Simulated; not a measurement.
```xyz
5

N     0.3592   -1.2208    0.1729
Ga   -0.0768    0.5274   -0.2150
H     0.0677   -1.7194    1.0319
H    -1.3342    0.7750   -1.1351
H     0.9841    1.6377    0.1452
```

The calculation used an electronic-structure code, UKS PBE-D4/def2-SVP.

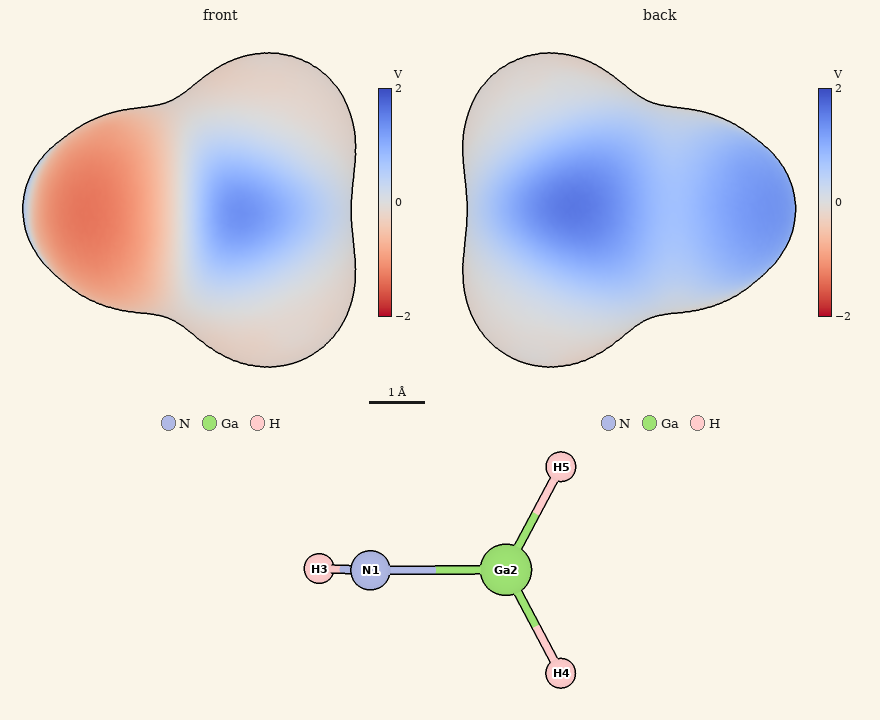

GaH3N (doublet). The molecular electrostatic potential painted on the density surface at 0.001 e/bohr³, seen from the front and from behind; red is negative and blue positive. The bare structure is drawn below in the same view.

### Describe the electrostatic potential map.

The most negative region (about −1.3 V) lies over N1, the most positive (about +1.5 V) over Ga2. N1 is a likely acceptor of a hydrogen bond.

The PBE-D4/def2-SVP relaxation behind this (5 atoms in its input) took 19 s (wall time) on one thread of Arm Neoverse V2, with a peak memory of 0.13 GiB. The host was shared, and the program was a development build.
